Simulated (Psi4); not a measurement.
## Energy and gradient calculation, with input and output: C$_{2}$H$_{7}$AlO$_{2}$

C$_{2}$H$_{7}$AlO$_{2}$, computed with HF/def2-TZVP, RHF (Psi4 1.11).

The geometry comes from this level: PBE0-D4/def2-TZVP.

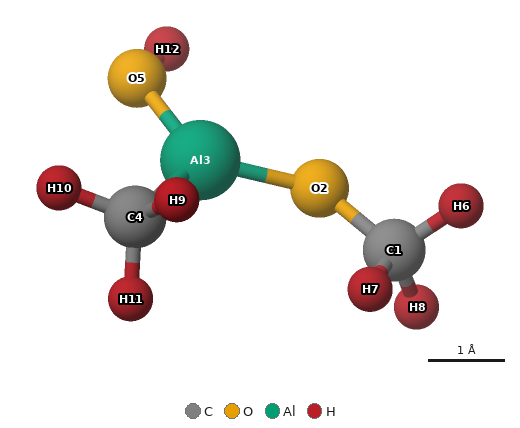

**Figure 1.** The input geometry (ball-and-stick view, seen at a tilt; atoms are numbered from 1 in the order of the input). Sticks mark near contacts. Bond lengths as drawn: Al–C 1.94 Å, Al–O 1.69 Å, C–H 1.09 to 1.10 Å, C–O 1.40 Å and H–O 0.96 Å.

## Input (run.py)
```python
import psi4

psi4.set_memory('1600 MB')
psi4.set_num_threads(1)
psi4.set_output_file('output.dat', False)

molecule = psi4.geometry("""
0 1
C     -1.404700    -0.274300     1.507100
O     -0.217900     0.396400     1.210800
Al     0.797400     0.468400    -0.138700
C      0.451400    -0.514700    -1.773000
O      2.171000     1.453800    -0.023400
H     -2.196100     0.442900     1.751600
H     -1.761400    -0.896000     0.674900
H     -1.266100    -0.926900     2.376200
H     -0.519800    -0.248600    -2.200500
H      1.216700    -0.314600    -2.525900
H      0.432100    -1.593500    -1.591900
H      2.374200     1.952100     0.766700
symmetry c1
""")

psi4.set_options({
    'basis': 'def2-TZVP',
    'reference': 'rhf',
    'scf_type': 'df',
    'scf_initial_accelerator': 'ediis',
})

result = psi4.gradient("hf", molecule=molecule)
print('gradient / Eh bohr^-1')
print(result.np.round(6))
```

Machine: 1 thread of AMD EPYC (Zen 3), 24 GiB of memory available, shared host.

Command:
```bash
python run.py
```

## Output
```
Psi4 1.11 release

gradient() will perform analytic gradient computation.

   => Loading Basis Set <=

    Name: DEF2-TZVP
    Role: ORBITAL
    Keyword: BASIS

         ---------------------------------------------------------
                                   SCF
                              RHF Reference
                        1 Threads,   1525 MiB Core
         ---------------------------------------------------------

  ==> Geometry <==

    Molecular point group: c1
    Full point group: C1

    Geometry (in Angstrom), charge = 0, multiplicity = 1:

       Center              X                  Y                   Z               Mass
    ------------   -----------------  -----------------  -----------------  -----------------
         C           -1.844364335994    -0.620498816185     1.381531340914    12.000000000000
         O           -0.657564335994     0.050201183815     1.085231340914    15.994914619570
         AL           0.357735664006     0.122201183815    -0.264268659086    26.981538530000
         C            0.011735664006    -0.860898816185    -1.898568659086    12.000000000000
         O            1.731335664006     1.107601183815    -0.148968659086    15.994914619570
         H           -2.635764335994     0.096701183815     1.626031340914     1.007825032230
         H           -2.201064335994    -1.242198816185     0.549331340914     1.007825032230
         H           -1.705764335994    -1.273098816185     2.250631340914     1.007825032230
         H           -0.959464335994    -0.594798816185    -2.326068659086     1.007825032230
         H            0.777035664006    -0.660798816185    -2.651468659086     1.007825032230
         H           -0.007564335994    -1.939698816185    -1.717468659086     1.007825032230
         H            1.934535664006     1.605901183815     0.641131340914     1.007825032230

  Running in c1 symmetry.

  Rotational constants: A =      0.17922  B =      0.09185  C =      0.06213 [cm^-1]
  Rotational constants: A =   5372.76097  B =   2753.66750  C =   1862.61730 [MHz]
  Nuclear repulsion =  223.796542925983346

  Charge       = 0
  Multiplicity = 1
  Electrons    = 48
  Nalpha       = 24
  Nbeta        = 24

  ==> Algorithm <==

  SCF Algorithm Type is DF.
  DIIS enabled.
  MOM disabled.
  Fractional occupation disabled.
  Guess Type is SAD.
  Energy threshold   = 1.00e-08
  Density threshold  = 1.00e-08
  Integral threshold = 1.00e-12

  ==> Primary Basis <==

  Basis Set: DEF2-TZVP
    Blend: DEF2-TZVP
    Number of shells: 85
    Number of basis functions: 203
    Number of Cartesian functions: 228
    Spherical Harmonics?: true
    Max angular momentum: 3

   => Loading Basis Set <=

    Name: (DEF2-TZVP AUX)
    Role: JKFIT
    Keyword: DF_BASIS_SCF

  ==> Integral Setup <==

  DFHelper Memory: AOs need 0.172 GiB; user supplied 1.118 GiB.
  SCF_SUBTYPE=INCORE selected. In-core MEM_DF algorithm will be used.
  Using in-core AOs.

  ==> MemDFJK: Density-Fitted J/K Matrices <==

    J tasked:                   Yes
    K tasked:                   Yes
    wK tasked:                   No
    Memory [MiB]:              1144
    Algorithm:                 Core
    Schwarz Cutoff:           1E-12
    Mask sparsity (%):       6.1249
    Fitting Condition:        1E-10

   => Auxiliary Basis Set <=

  Basis Set: (DEF2-TZVP AUX)
    Blend: DEF2-UNIVERSAL-JKFIT
    Number of shells: 180
    Number of basis functions: 558
    Number of Cartesian functions: 659
    Spherical Harmonics?: true
    Max angular momentum: 4

  Minimum eigenvalue in the overlap matrix is 1.3372333135E-03.
  Reciprocal condition number of the overlap matrix is 1.8290606840E-04.
    Using symmetric orthogonalization.

  ==> Pre-Iterations <==

  SCF Guess: Superposition of Atomic Densities via on-the-fly atomic UHF (no occupation information).

   -------------------------
    Irrep   Nso     Nmo
   -------------------------
     A        203     203
   -------------------------
    Total     203     203
   -------------------------

  ==> Iterations <==

                           Total Energy        Delta E     RMS |[F,P]|

   @DF-RHF iter SAD:  -470.12917212152547   -4.70129e+02   0.00000e+00
   @DF-RHF iter   1:  -471.41387828180552   -1.28471e+00   3.83855e-03 EDIIS/DIIS
   @DF-RHF iter   2:  -471.59196646956309   -1.78088e-01   2.40059e-03 EDIIS/DIIS
   @DF-RHF iter   3:  -471.67326252355582   -8.12961e-02   2.89390e-04 EDIIS/DIIS
   @DF-RHF iter   4:  -471.67545894497312   -2.19642e-03   1.00247e-04 EDIIS/DIIS
   @DF-RHF iter   5:  -471.67577848401385   -3.19539e-04   2.06876e-05 DIIS
   @DF-RHF iter   6:  -471.67579494190585   -1.64579e-05   5.12319e-06 DIIS
   @DF-RHF iter   7:  -471.67579604234390   -1.10044e-06   1.81308e-06 DIIS
   @DF-RHF iter   8:  -471.67579613433389   -9.19900e-08   6.22486e-07 DIIS
   @DF-RHF iter   9:  -471.67579614760530   -1.32714e-08   1.49760e-07 DIIS
   @DF-RHF iter  10:  -471.67579614873279   -1.12749e-09   3.70584e-08 DIIS
   @DF-RHF iter  11:  -471.67579614881913   -8.63452e-11   8.74551e-09 DIIS
  Energy and wave function converged.

  ==> Post-Iterations <==

    Orbital Energies [Eh]
    ---------------------

    Doubly Occupied:

       1A    -58.447593     2A    -20.526075     3A    -20.525496
       4A    -11.269220     5A    -11.193242     6A     -4.864578
       7A     -3.181415     8A     -3.179467     9A     -3.178616
      10A     -1.320005    11A     -1.293070    12A     -0.921653
      13A     -0.909552    14A     -0.673699    15A     -0.642727
      16A     -0.614045    17A     -0.606745    18A     -0.542473
      19A     -0.541066    20A     -0.512228    21A     -0.491101
      22A     -0.467105    23A     -0.438240    24A     -0.423784

    Virtual:

      25A      0.096873    26A      0.112008    27A      0.138895
      28A      0.151915    29A      0.192462    30A      0.211788
      31A      0.213945    32A      0.220675    33A      0.232704
      34A      0.250037    35A      0.271713    36A      0.285407
      37A      0.313570    38A      0.320196    39A      0.334450
      40A      0.339589    41A      0.374326    42A      0.376595
      43A      0.392746    44A      0.405561    45A      0.412650
      46A      0.430178    47A      0.471625    48A      0.486672
      49A      0.512053    50A      0.560301    51A      0.610081
      52A      0.624473    53A      0.642389    54A      0.644001
      55A      0.655762    56A      0.658687    57A      0.674994
      58A      0.708524    59A      0.714588    60A      0.742660
      61A      0.752435    62A      0.771659    63A      0.829206
      64A      0.844471    65A      0.862122    66A      0.875683
      67A      0.918554    68A      0.931528    69A      0.940970
      70A      0.955517    71A      0.978345    72A      0.989959
      73A      0.991257    74A      1.018038    75A      1.028469
      76A      1.034361    77A      1.063073    78A      1.124366
      79A      1.136926    80A      1.157772    81A      1.168113
      82A      1.253403    83A      1.259144    84A      1.312321
      85A      1.336642    86A      1.363825    87A      1.401741
      88A      1.429574    89A      1.451244    90A      1.534283
      91A      1.645677    92A      1.726569    93A      1.754310
      94A      1.801108    95A      1.802720    96A      1.816669
      97A      1.835351    98A      1.875040    99A      1.884764
     100A      1.898455   101A      1.946391   102A      1.972645
     103A      2.044933   104A      2.062162   105A      2.127420
     106A      2.151724   107A      2.178902   108A      2.199227
     109A      2.214292   110A      2.252031   111A      2.307602
     112A      2.320026   113A      2.326183   114A      2.342088
     115A      2.364217   116A      2.422559   117A      2.440950
     118A      2.467139   119A      2.523326   120A      2.588553
     121A      2.596926   122A      2.639995   123A      2.647203
     124A      2.682920   125A      2.684922   126A      2.696811
     127A      2.735779   128A      2.748320   129A      2.784607
     130A      2.790526   131A      2.863161   132A      2.871849
     133A      2.896766   134A      2.904969   135A      2.938342
     136A      2.977031   137A      3.146119   138A      3.147376
     139A      3.149030   140A      3.210929   141A      3.212266
     142A      3.361383   143A      3.406951   144A      3.434932
     145A      3.511228   146A      3.519401   147A      3.537800
     148A      3.563882   149A      3.573288   150A      3.605125
     151A      3.629088   152A      3.663050   153A      3.751927
     154A      3.769304   155A      3.779329   156A      3.844076
     157A      3.898184   158A      3.911764   159A      3.919842
     160A      3.926701   161A      3.955424   162A      3.972316
     163A      4.012681   164A      4.269190   165A      4.576235
     166A      4.580379   167A      4.632601   168A      4.652084
     169A      4.712173   170A      4.733341   171A      4.906687
     172A      5.603590   173A      5.625591   174A      5.630596
     175A      5.642743   176A      5.645940   177A      5.669015
     178A      5.841947   179A      5.843223   180A      5.905803
     181A      5.956819   182A      6.281475   183A      6.346239
     184A      6.580685   185A      6.791819   186A      6.912959
     187A      7.032255   188A      7.062828   189A      7.086600
     190A      7.188460   191A      7.293226   192A      7.345214
     193A      7.475014   194A      7.583622   195A      7.729226
     196A      8.758365   197A      9.953632   198A     10.454402
     199A     10.550191   200A     23.298189   201A     23.493817
     202A     45.048054   203A     45.417716

    Final Occupation by Irrep:
              A
    DOCC [    24 ]
    NA   [    24 ]
    NB   [    24 ]

  @DF-RHF Final Energy:  -471.67579614881913

   => Energetics <=

    Nuclear Repulsion Energy =            223.7965429259833456
    One-Electron Energy =               -1097.4182859012337303
    Two-Electron Energy =                 401.9459468264312818
    Total Energy =                       -471.6757961488191313

Computation Completed

Properties will be evaluated at   0.000000,   0.000000,   0.000000 [a0]

Properties computed using the SCF density matrix

 Multipole Moments:

 ------------------------------------------------------------------------------------
     Multipole            Electronic (a.u.)      Nuclear  (a.u.)        Total (a.u.)
 ------------------------------------------------------------------------------------

 L = 1.  Multiply by 2.5417464519 to convert [e a0] to [Debye]
 Dipole X            :          4.3689156           -4.8246373           -0.4557217
 Dipole Y            :          3.6373502           -3.8651384           -0.2277882
 Dipole Z            :          1.4570807           -1.2765018            0.1805789
 Magnitude           :                                                    0.5405354

 ------------------------------------------------------------------------------------

	total time  =          4 seconds =       0.07 minutes

         ------------------------------------------------------------
                                   SCF GRAD
         ------------------------------------------------------------

  ==> Geometry <==

    Molecular point group: c1
    Full point group: C1

    Geometry (in Angstrom), charge = 0, multiplicity = 1:

       Center              X                  Y                   Z               Mass
    ------------   -----------------  -----------------  -----------------  -----------------
         C           -1.844364335994    -0.620498816185     1.381531340914    12.000000000000
         O           -0.657564335994     0.050201183815     1.085231340914    15.994914619570
         AL           0.357735664006     0.122201183815    -0.264268659086    26.981538530000
         C            0.011735664006    -0.860898816185    -1.898568659086    12.000000000000
         O            1.731335664006     1.107601183815    -0.148968659086    15.994914619570
         H           -2.635764335994     0.096701183815     1.626031340914     1.007825032230
         H           -2.201064335994    -1.242198816185     0.549331340914     1.007825032230
         H           -1.705764335994    -1.273098816185     2.250631340914     1.007825032230
         H           -0.959464335994    -0.594798816185    -2.326068659086     1.007825032230
         H            0.777035664006    -0.660798816185    -2.651468659086     1.007825032230
         H           -0.007564335994    -1.939698816185    -1.717468659086     1.007825032230
         H            1.934535664006     1.605901183815     0.641131340914     1.007825032230

  Nuclear repulsion =  223.796542925983346

  ==> Basis Set <==

  Basis Set: DEF2-TZVP
    Blend: DEF2-TZVP
    Number of shells: 85
    Number of basis functions: 203
    Number of Cartesian functions: 228
    Spherical Harmonics?: true
    Max angular momentum: 3

  ==> DFJKGrad: Density-Fitted SCF Gradients <==

    Gradient:                    1
    J tasked:                  Yes
    K tasked:                  Yes
    wK tasked:                  No
    Integrals threads:           1
    Memory [MiB]:             1144
    Schwarz Cutoff:          1E-12
    Fitting Condition:       1E-10

   => Auxiliary Basis Set <=

  Basis Set: (DEF2-TZVP AUX)
    Blend: DEF2-UNIVERSAL-JKFIT
    Number of shells: 180
    Number of basis functions: 558
    Number of Cartesian functions: 659
    Spherical Harmonics?: true
    Max angular momentum: 4

  -Total Gradient:
     Atom            X                  Y                   Z
    ------   -----------------  -----------------  -----------------
       1        0.001603424366    -0.000090493607    -0.002559365726
       2        0.002261921350     0.004440393249     0.006320520938
       3       -0.002688395154    -0.005918445586    -0.008912367344
       4        0.001343686784     0.003755453084     0.006210471086
       5        0.002748258275    -0.005736093479    -0.016691444073
       6       -0.005423271958     0.004250788843     0.001810948749
       7       -0.003015664976    -0.004218032796    -0.004754646278
       8        0.000356965595    -0.004260802842     0.005680404694
       9       -0.004090509533     0.001360094850    -0.001351573217
      10        0.003670303438     0.001164236433    -0.003139594300
      11       -0.000041535911    -0.004345485398     0.001206405301
      12        0.003274817725     0.009598387247     0.016180240169

	total time  =          2 seconds =       0.03 minutes
```

## Standard output
```
gradient / Eh bohr^-1
[[ 1.6030e-03 -9.0000e-05 -2.5590e-03]
 [ 2.2620e-03  4.4400e-03  6.3210e-03]
 [-2.6880e-03 -5.9180e-03 -8.9120e-03]
 [ 1.3440e-03  3.7550e-03  6.2100e-03]
 [ 2.7480e-03 -5.7360e-03 -1.6691e-02]
 [-5.4230e-03  4.2510e-03  1.8110e-03]
 [-3.0160e-03 -4.2180e-03 -4.7550e-03]
 [ 3.5700e-04 -4.2610e-03  5.6800e-03]
 [-4.0910e-03  1.3600e-03 -1.3520e-03]
 [ 3.6700e-03  1.1640e-03 -3.1400e-03]
 [-4.2000e-05 -4.3450e-03  1.2060e-03]
 [ 3.2750e-03  9.5980e-03  1.6180e-02]]
```

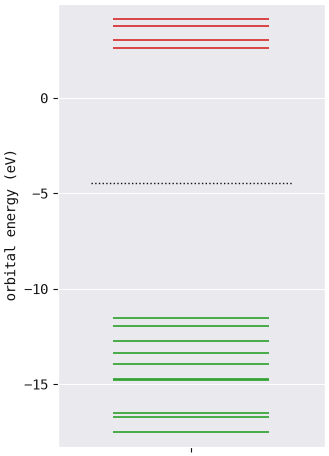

**Figure 2.** Orbital energies near the frontier; the dotted line parts filled from empty levels, and levels within 0.02 eV of each other stand side by side. Highest filled −11.53 eV, lowest empty 2.64 eV, 14.17 eV apart.

## Results in brief

- outcome: converged
- total energy: −471.675796 hartree
- basis functions: 203
- largest force: 0.982 eV/Å
- HOMO: −11.53 eV
- LUMO: 2.64 eV
- dipole moment: 1.37 D
- wall time: 7.8 s
- peak memory: 0.41 GiB
